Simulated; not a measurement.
## Geometry relaxation, with input and output: MoHF₆

- system: MoHF₆, multiplicity 2
- method: UHF/def2-SVP

The input holds or restrains some coordinates. It belongs to a series of runs on one base structure; here: pulled along the bonds that form and break, towards end A. Figures and captions count atoms from 1; the log counts them from 0 in places.

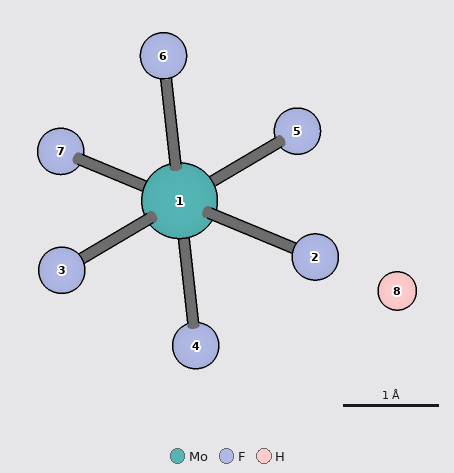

**Figure 1.** The input geometry (ball-and-stick view, seen at a tilt; atoms are numbered from 1 in the order of the input). Sticks mark near contacts. Bond lengths as drawn: F–Mo 1.77 to 2.02 Å.

Input file:
```yaml
crystal:
  periodic: [false, false, false]
  atoms:
    - { symbol: Mo, position_ang: [0.0, 0.0, 0.0] }
    - { symbol: F, position_ang: [0.0, 0.0, 2.02] }
    - { symbol: F, position_ang: [1.77, 0.0, 0.0] }
    - { symbol: F, position_ang: [0.0, 1.77, 0.0] }
    - { symbol: F, position_ang: [-1.77, 0.0, 0.0] }
    - { symbol: F, position_ang: [0.0, -1.77, 0.0] }
    - { symbol: F, position_ang: [0.0, 0.0, -1.77] }
    - { symbol: H, position_ang: [0.0, 0.0, 3.24] }
magnetization:
  spin_polarized: true
  initial_magnetization: 1
basis:
  gaussian: { orbitals: def2-SVP }
hamiltonian:
  xc: hf
relax:
  f_tol: 0.15
  max_steps: 25
  restrain:
    - { distance: [1, 7], at: 2.12, k: 30.0 }
    - { distance: [0, 1], at: 1.77, k: 30.0 }
```

Run as:
```bash
dft run input.yaml --threads 4 --pin off --max-ram 5120MiB --backend cpu --events-out ev --progress --plain --runs-dir out
```

The program's output:
```
The last accepted step is kept in [file] (removed where the run ends without a failure and the disk answers)
Engine: dft, aarch64-unknown-linux-gnu
Functional definition: HF
  exchange = exact_x
  correlation = 0
1252 factors; integrals over basis functions are off by at most 4.9e-4 eV
mean field evaluation 1: about -18067.8330 eV, gradient 4.7e1 eV
mean field evaluation 2: about -18068.1636 eV, gradient 4.7e1 eV
mean field evaluation 4: about -18075.8600 eV, gradient 3.3e0 eV
mean field evaluation 8: about -18075.9552 eV, gradient 2.0e-1 eV
mean field evaluation 16: about -18075.9559 eV, gradient 1.2e-5 eV
mean field evaluation 32: about -18064.6146 eV, gradient 1.6e1 eV
mean field evaluation 64: about -18075.9556 eV, gradient 1.0e-2 eV
mean field evaluation 96: about -18075.9552 eV, gradient 1.9e-1 eV
mean field evaluation 128: about -18070.2647 eV, gradient 1.2e1 eV
mean field evaluation 160: about -18075.3930 eV, gradient 1.3e-2 eV
mean field -18075.95586743 eV, -664.2791258053 hartree, gradient 7.7e-6 eV, S^2 0.755117; 4 other end points of the search recorded, 0 dependent functions left out
the calculation of the forces begins
reference -18075.95586743 eV, -664.2791258053 hartree; 35, 34 occupied and 85, 86 virtual orbitals, 1252 factors
relax step   1: F+E_penalty+E_count = -18075.95586743 eV  Δ(F+E_penalty+E_count) = +0.000e0 eV  max|allowed force component| = 9.032e0 eV/Å  E_restraint = 13.08750000 eV  max|allowed force component, restraints' pulls added| = 2.547e1 eV/Å  Δτ_max = 0.0000 Å  (298 SCF iters, accepted)
  distance F 1 - H 7 = 1.2200 Å
  distance Mo 0 - F 1 = 2.0200 Å
these checks for a lower state are left out or cut short: starts, cluster_reference, orbital_swaps, neighbouring_geometries, increment
1252 factors; integrals over basis functions are off by at most 7.7e-4 eV
mean field evaluation 192: about -18074.1058 eV, gradient 1.4e0 eV
mean field -18074.11221084 eV, -664.2113726749 hartree, gradient 6.6e-6 eV, S^2 0.755381; 0 other end points of the search recorded, 0 dependent functions left out
[... from here on the field's lines of each further geometry are left out, up to the last ...]
relax step   2: F+E_penalty+E_count = -18074.11221084 eV  Δ(F+E_penalty+E_count) = +1.844e0 eV  max|allowed force component| = 9.305e0 eV/Å  E_restraint = 5.17410858 eV  max|allowed force component, restraints' pulls added| = 1.201e1 eV/Å  Δτ_max = 0.1665 Å  (84 SCF iters, accepted)
relax step   3: F+E_penalty+E_count = -18072.41106271 eV  Δ(F+E_penalty+E_count) = +1.701e0 eV  max|allowed force component| = 8.638e0 eV/Å  E_restraint = 1.20032573 eV  max|allowed force component, restraints' pulls added| = 3.922e0 eV/Å  Δτ_max = 0.1949 Å  (78 SCF iters, accepted)
relax step   4: F+E_penalty+E_count = -18071.94093595 eV  Δ(F+E_penalty+E_count) = +4.701e-1 eV  max|allowed force component| = 7.989e0 eV/Å  E_restraint = 0.35528844 eV  max|allowed force component, restraints' pulls added| = 3.213e0 eV/Å  Δτ_max = 0.1733 Å  (112 SCF iters, accepted)
relax step   5: F+E_penalty+E_count = -18072.46342026 eV  Δ(F+E_penalty+E_count) = -5.225e-1 eV  max|allowed force component| = 8.464e0 eV/Å  E_restraint = 0.38795311 eV  max|allowed force component, restraints' pulls added| = 3.848e0 eV/Å  Δτ_max = 0.0742 Å  (410 SCF iters, accepted)
relax step   6: F+E_penalty+E_count = -18072.87104728 eV  Δ(F+E_penalty+E_count) = -4.076e-1 eV  max|allowed force component| = 5.701e0 eV/Å  E_restraint = 0.51123528 eV  max|allowed force component, restraints' pulls added| = 4.050e-1 eV/Å  Δτ_max = 0.0884 Å  (70 SCF iters, accepted)
relax step   7: F+E_penalty+E_count = -18072.96091094 eV  Δ(F+E_penalty+E_count) = -8.986e-2 eV  max|allowed force component| = 4.786e0 eV/Å  E_restraint = 0.52852676 eV  max|allowed force component, restraints' pulls added| = 7.647e-1 eV/Å  Δτ_max = 0.1128 Å  (68 SCF iters, accepted)
relax step   8: F+E_penalty+E_count = -18072.94205019 eV  Δ(F+E_penalty+E_count) = +1.886e-2 eV  max|allowed force component| = 5.277e0 eV/Å  E_restraint = 0.50146200 eV  max|allowed force component, restraints' pulls added| = 1.620e-1 eV/Å  Δτ_max = 0.0248 Å  (74 SCF iters, accepted)
relax step   9: F+E_penalty+E_count = -18072.93387809 eV  Δ(F+E_penalty+E_count) = +8.172e-3 eV  max|allowed force component| = 5.412e0 eV/Å  E_restraint = 0.49299517 eV  max|allowed force component, restraints' pulls added| = 7.546e-3 eV/Å  Δτ_max = 0.0025 Å  (77 SCF iters, accepted)
relax step  10: F+E_penalty+E_count = -18073.18209965 eV  Δ(F+E_penalty+E_count) = -2.482e-1 eV  max|allowed force component| = 6.300e0 eV/Å  E_restraint = 0.49299517 eV  max|allowed force component, restraints' pulls added| = 1.170e1 eV/Å  Δτ_max = 0.0000 Å  (812 SCF iters, accepted)
relax step  11: F+E_penalty+E_count = -18074.17368772 eV  Δ(F+E_penalty+E_count) = -9.916e-1 eV  max|allowed force component| = 1.107e0 eV/Å  E_restraint = 0.01644494 eV  max|allowed force component, restraints' pulls added| = 2.012e0 eV/Å  Δτ_max = 0.1555 Å  (68 SCF iters, accepted)
relax step  12: F+E_penalty+E_count = -18074.25273876 eV  Δ(F+E_penalty+E_count) = -7.905e-2 eV  max|allowed force component| = 4.695e-1 eV/Å  E_restraint = 0.00596824 eV  max|allowed force component, restraints' pulls added| = 2.317e-1 eV/Å  Δτ_max = 0.0774 Å  (48 SCF iters, accepted)
the calculation of the forces begins
reference -18074.29191746 eV, -664.2179767716 hartree; 35, 34 occupied and 85, 86 virtual orbitals, 1252 factors
relax step  13: F+E_penalty+E_count = -18074.29191746 eV  Δ(F+E_penalty+E_count) = -3.918e-2 eV  max|allowed force component| = 5.059e-1 eV/Å  E_restraint = 0.00665981 eV  max|allowed force component, restraints' pulls added| = 1.117e-1 eV/Å  Δτ_max = 0.1155 Å  (46 SCF iters, accepted)
  distance F 1 - H 7 = 2.1365 Å
  distance Mo 0 - F 1 = 1.7831 Å
1252 factors; integrals over basis functions are off by at most 9.5e-4 eV
mean field evaluation 864: about -18039.9071 eV, gradient 1.1e2 eV
mean field evaluation 896: about -18061.9293 eV, gradient 4.3e1 eV
mean field evaluation 928: about -18068.9840 eV, gradient 1.3e0 eV
mean field evaluation 960: about -18068.9072 eV, gradient 4.0e0 eV
```

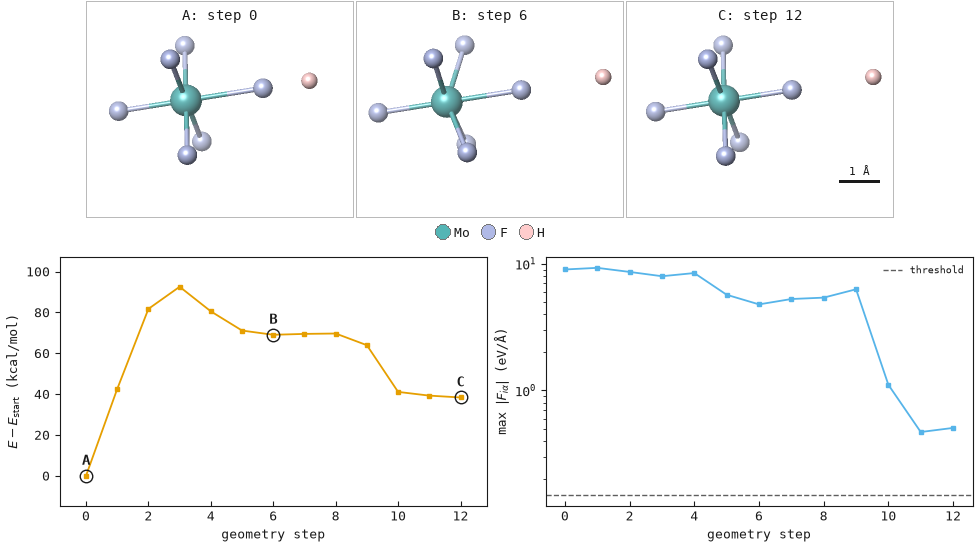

**Figure 2.** Frames of the restrained relaxation (ball-and-stick view, seen at a tilt) above the curves, on which the letters mark them (the first geometry is step 0 here and step 1 in the log).

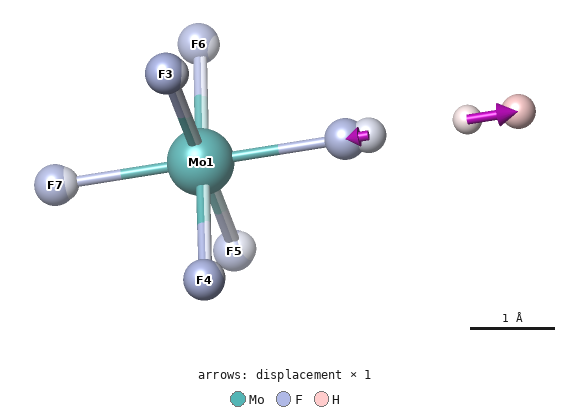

**Figure 3.** Start (faint) and end (solid) with the displacements as pink arrows, at true length (ball-and-stick view, seen at a tilt). The two geometries are laid on each other by the best rigid fit. The energy rises by 38.4 kcal/mol in 12 geometry steps. Largest force component: 9 eV/Å at the start, 0.51 eV/Å at the end. The atom that moves furthest after the best rigid fit is H8 (0.63 Å). By element the largest moves are H 0.63 Å, F 0.29 Å, Mo 0.05 Å. Among the contacts that change: Mo1–F2 2.020 → 1.783 Å, Mo1–F7 1.770 → 1.796 Å, Mo1–F3 1.770 → 1.792 Å. (Atoms are counted from 1 in the order of the input.)

```
mean field -18074.29191746 eV, -664.2179767716 hartree, gradient 2.0e-5 eV, S^2 0.750094; 1 other end points of the search recorded, 0 dependent functions left out
the calculation of the forces begins
reference -18074.29191746 eV, -664.2179767716 hartree; 35, 34 occupied and 85, 86 virtual orbitals, 1252 factors
Total energy: -18074.29191746 eV, -664.2179767716 hartree
Atom 0 at     0.000000     0.000000    -0.052095 Å, force     0.000000    -0.000000    -0.505915 eV/Å
Atom 1 at    -0.000000     0.000000     1.731046 Å, force     0.000000     0.000000    -0.067218 eV/Å
Atom 2 at     1.791605     0.000000    -0.060416 Å, force     0.018069     0.000000     0.010810 eV/Å
Atom 3 at    -0.000000     1.791436    -0.043926 Å, force     0.000000     0.024621    -0.010235 eV/Å
Atom 4 at    -1.791605     0.000000    -0.060416 Å, force    -0.018069    -0.000000     0.010810 eV/Å
Atom 5 at    -0.000000    -1.791436    -0.043926 Å, force     0.000000    -0.024621    -0.010235 eV/Å
Atom 6 at    -0.000000    -0.000000    -1.847785 Å, force    -0.000000     0.000000     0.102487 eV/Å
Atom 7 at     0.000000    -0.000000     3.867517 Å, force    -0.000000    -0.000000     0.469497 eV/Å
Dipole moment:    -0.000000    -0.000000    -0.007795 e Å
```

Trajectory as extended XYZ (Å, eV, eV/Å), 13 frames, from step=1 to step=13:
```
8
Properties=species:S:1:pos:R:3:forces:R:3 step=1 energy=-18075.95587
Mo    0.0000    0.0000    0.0000    0.0000   0.0000  -2.5251
F     0.0000    0.0000    2.0200    0.0000   0.0000   9.0321
F     1.7700    0.0000    0.0000    3.9967   0.0000   0.4993
F     0.0000    1.7700    0.0000    0.0000   2.2019   0.7661
F    -1.7700    0.0000    0.0000   -3.9967   0.0000   0.4993
F     0.0000   -1.7700    0.0000    0.0000  -2.2019   0.7661
F     0.0000    0.0000   -1.7700    0.0000   0.0000  -2.0256
H     0.0000    0.0000    3.2400    0.0000   0.0000  -7.0123
8
Properties=species:S:1:pos:R:3:forces:R:3 step=2 energy=-18074.11221
Mo    0.0000    0.0000   -0.0568    0.0000   0.0000  -3.6388
F     0.0000    0.0000    1.8535    0.0000   0.0000   9.3046
F     1.8487    0.0000    0.0168    0.4358   0.0000   0.0806
F     0.0000    1.8123    0.0590    0.0000   0.0162   0.2913
F    -1.8487    0.0000    0.0168   -0.4358   0.0000   0.0806
F     0.0000   -1.8123    0.0590    0.0000  -0.0162   0.2913
F     0.0000    0.0000   -1.8616    0.0000   0.0000  -0.5781
H     0.0000    0.0000    3.4032    0.0000   0.0000  -5.8313
8
Properties=species:S:1:pos:R:3:forces:R:3 step=3 energy=-18072.41106
Mo    0.0000    0.0000   -0.1075    0.0000   0.0000  -2.9925
F     0.0000    0.0000    1.7478    0.0000   0.0000   8.6382
F     1.8554    0.0000    0.0118    0.3332   0.0000  -0.1916
F     0.0000    1.8098    0.0693    0.0000   0.1249  -0.0157
F    -1.8554    0.0000    0.0118   -0.3332   0.0000  -0.1916
F     0.0000   -1.8098    0.0693    0.0000  -0.1249  -0.0157
F     0.0000    0.0000   -1.9107    0.0000   0.0000  -1.0621
H     0.0000    0.0000    3.5981    0.0000   0.0000  -4.1689
8
Properties=species:S:1:pos:R:3:forces:R:3 step=4 energy=-18071.94094
Mo    0.0000    0.0000   -0.1166    0.0000   0.0000  -6.4481
F     0.0000    0.0000    1.7613    0.0000   0.0000   7.9888
F     1.8694    0.0000   -0.0455   -0.4561   0.0000   0.0507
F     0.0000    1.8142    0.0577    0.0000  -0.5395   0.1460
F    -1.8694    0.0000   -0.0455    0.4561   0.0000   0.0507
F     0.0000   -1.8142    0.0577    0.0000   0.5395   0.1460
F     0.0000    0.0000   -1.9505    0.0000   0.0000   0.6992
H     0.0000    0.0000    3.7715    0.0000   0.0000  -2.6332
8
Properties=species:S:1:pos:R:3:forces:R:3 step=5 energy=-18072.46342
Mo    0.0000    0.0000   -0.1515    0.0000   0.0000  -8.4639
F     0.0000    0.0000    1.7724    0.0000   0.0000   5.4099
F     1.8577    0.0000   -0.0703   -0.3125   0.0000   0.1316
F     0.0000    1.7967    0.0676    0.0000  -0.4315   0.7288
F    -1.8577    0.0000   -0.0703    0.3125   0.0000   0.1316
F     0.0000   -1.7967    0.0676    0.0000   0.4315   0.7288
F     0.0000    0.0000   -1.9711    0.0000   0.0000   0.5683
H     0.0000    0.0000    3.8456    0.0000   0.0000   0.7648
8
Properties=species:S:1:pos:R:3:forces:R:3 step=6 energy=-18072.87105
Mo    0.0000    0.0000   -0.2164    0.0000   0.0000  -5.7014
F     0.0000    0.0000    1.7372    0.0000   0.0000   4.6832
F     1.8477    0.0000   -0.0958   -0.0060   0.0000  -0.1405
F     0.0000    1.7717    0.1524    0.0000  -0.4050   0.3388
F    -1.8477    0.0000   -0.0958    0.0060   0.0000  -0.1405
F     0.0000   -1.7717    0.1524    0.0000   0.4050   0.3388
F     0.0000    0.0000   -2.0208    0.0000   0.0000   0.0017
H     0.0000    0.0000    3.8770    0.0000   0.0000   0.6199
8
Properties=species:S:1:pos:R:3:forces:R:3 step=7 energy=-18072.96091
Mo    0.0000    0.0000   -0.2407    0.0000   0.0000  -4.7859
F     0.0000    0.0000    1.7143    0.0000   0.0000   4.6799
F     1.8491    0.0000   -0.1632   -0.0111   0.0000  -0.1140
F     0.0000    1.7370    0.2597    0.0000  -0.2243  -0.0469
F    -1.8491    0.0000   -0.1632    0.0111   0.0000  -0.1140
F     0.0000   -1.7370    0.2597    0.0000   0.2243  -0.0469
F     0.0000    0.0000   -2.0426    0.0000   0.0000  -0.1679
H     0.0000    0.0000    3.8660    0.0000   0.0000   0.5957
8
Properties=species:S:1:pos:R:3:forces:R:3 step=8 energy=-18072.94205
Mo    0.0000    0.0000   -0.2331    0.0000   0.0000  -5.2771
F     0.0000    0.0000    1.7182    0.0000   0.0000   4.7697
F     1.8493    0.0000   -0.1881    0.0106   0.0000  -0.0071
F     0.0000    1.7284    0.2790    0.0000  -0.0297  -0.0209
F    -1.8493    0.0000   -0.1881   -0.0106   0.0000  -0.0071
F     0.0000   -1.7284    0.2790    0.0000   0.0297  -0.0209
F     0.0000    0.0000   -2.0389    0.0000   0.0000  -0.0477
H     0.0000    0.0000    3.8619    0.0000   0.0000   0.6109
8
Properties=species:S:1:pos:R:3:forces:R:3 step=9 energy=-18072.93388
Mo    0.0000    0.0000   -0.2311    0.0000   0.0000  -5.4119
F     0.0000    0.0000    1.7190    0.0000   0.0000   4.7911
F     1.8496    0.0000   -0.1872    0.0007   0.0000  -0.0002
F     0.0000    1.7283    0.2777    0.0000  -0.0017   0.0015
F    -1.8496    0.0000   -0.1872   -0.0007   0.0000  -0.0002
F     0.0000   -1.7283    0.2777    0.0000   0.0017   0.0015
F     0.0000    0.0000   -2.0383    0.0000   0.0000   0.0008
H     0.0000    0.0000    3.8594    0.0000   0.0000   0.6173
8
Properties=species:S:1:pos:R:3:forces:R:3 step=10 energy=-18073.18210
Mo    0.0000    0.0000   -0.2311    0.0000   0.0000   6.3001
F     0.0000    0.0000    1.7190    0.0000   0.0000  -2.8437
F     1.8496    0.0000   -0.1872   -2.2357   0.0000  -0.5977
F     0.0000    1.7283    0.2777    0.0000  -0.7969  -1.8059
F    -1.8496    0.0000   -0.1872    2.2357   0.0000  -0.5977
F     0.0000   -1.7283    0.2777    0.0000   0.7969  -1.8059
F     0.0000    0.0000   -2.0383    0.0000   0.0000   0.9599
H     0.0000    0.0000    3.8594    0.0000   0.0000   0.3910
8
Properties=species:S:1:pos:R:3:forces:R:3 step=11 energy=-18074.17369
Mo    0.0000    0.0000   -0.0947    0.0000   0.0000   1.1075
F     0.0000    0.0000    1.7054    0.0000   0.0000  -0.2217
F     1.7935    0.0000   -0.1854   -0.1601   0.0000  -0.0237
F     0.0000    1.7733    0.1469    0.0000   0.0501  -0.5504
F    -1.7935    0.0000   -0.1854    0.1601   0.0000  -0.0237
F     0.0000   -1.7733    0.1469    0.0000  -0.0501  -0.5504
F     0.0000    0.0000   -1.8828    0.0000   0.0000  -0.1983
H     0.0000    0.0000    3.8391    0.0000   0.0000   0.4608
8
Properties=species:S:1:pos:R:3:forces:R:3 step=12 energy=-18074.25274
Mo    0.0000    0.0000   -0.0590    0.0000   0.0000  -0.3873
F     0.0000    0.0000    1.7237    0.0000   0.0000   0.0525
F     1.7901    0.0000   -0.1602   -0.0682   0.0000   0.1091
F     0.0000    1.7910    0.0716    0.0000  -0.1519  -0.2317
F    -1.7901    0.0000   -0.1602    0.0682   0.0000   0.1091
F     0.0000   -1.7910    0.0716    0.0000   0.1519  -0.2317
F     0.0000    0.0000   -1.8565    0.0000   0.0000   0.1104
H     0.0000    0.0000    3.8591    0.0000   0.0000   0.4695
8
Properties=species:S:1:pos:R:3:forces:R:3 step=13 energy=-18074.29192
Mo    0.0000    0.0000   -0.0521    0.0000   0.0000  -0.5059
F     0.0000    0.0000    1.7310    0.0000   0.0000  -0.0672
F     1.7916    0.0000   -0.0604    0.0181   0.0000   0.0108
F     0.0000    1.7914   -0.0439    0.0000   0.0246  -0.0102
F    -1.7916    0.0000   -0.0604   -0.0181   0.0000   0.0108
F     0.0000   -1.7914   -0.0439    0.0000  -0.0246  -0.0102
F     0.0000    0.0000   -1.8478    0.0000   0.0000   0.1025
H     0.0000    0.0000    3.8675    0.0000   0.0000   0.4695
```

Key numbers:

| quantity | value |
| --- | --- |
| outcome | converged under the restraints of the input |
| total energy | −18074.2919 eV |
| mean-field energy | −18074.2919 eV |
| ⟨S²⟩ | 0.750 |
| largest force (length of the vector) at the end, held atoms and coordinates included | 0.506 eV/Å |
| hardware | 4 threads of Arm Neoverse V1, 24 GiB of memory available, shared host |
| wall time | 64 s (CPU time 4 min) |
| peak memory | 0.57 GiB |
